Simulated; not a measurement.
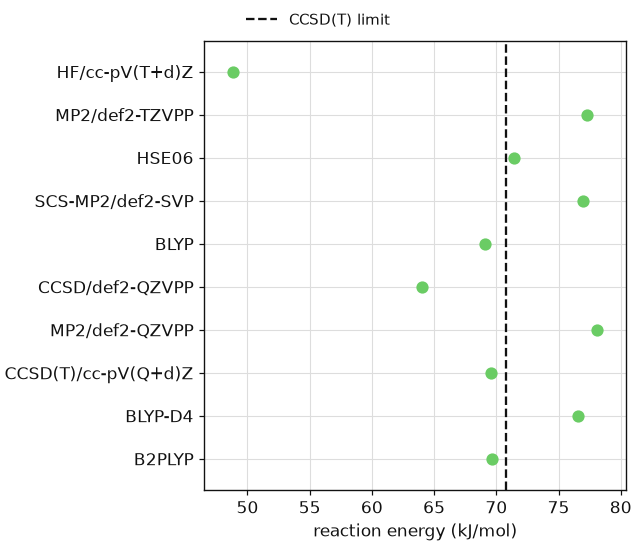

Electronic reaction energy of BHCl₂ (ClBCl) + H₂ ([H][H]) → BH₂Cl (BCl) + HCl (Cl) (SMILES in brackets) at several levels (functionals in def2-TZVPP unless a basis is named), isolated molecules at PBE0-D4 triple-zeta geometries, minima by their frequencies, no zero-point or thermal terms. The line is frozen-core CCSD(T) at the basis limit (scheme: direct). B2PLYP holds a correlation term that converges slowly with the basis, so part of the distance to the limit is basis error. No dispersion term is added to HSE06, BLYP and B2PLYP. The distance of MP2/def2-TZVPP, SCS-MP2/def2-SVP, CCSD/def2-QZVPP, MP2/def2-QZVPP and CCSD(T)/cc-pV(Q+d)Z to the limit includes basis error.

Q: What do zero-point energy and temperature add?

A: Zero-point change 7.8 kJ/mol; at 298.15 K and 1 bar the CCSD(T) limit plus thermal terms gives an enthalpy of reaction of 77.3 and a free energy of 70.5 kJ/mol (harmonic PBE0-D4 modes, ideal gas).

Q: What range do the values span, the line included?

A: From 48.9 kJ/mol (HF/cc-pV(T+d)Z) to 78.1 kJ/mol (MP2/def2-QZVPP).
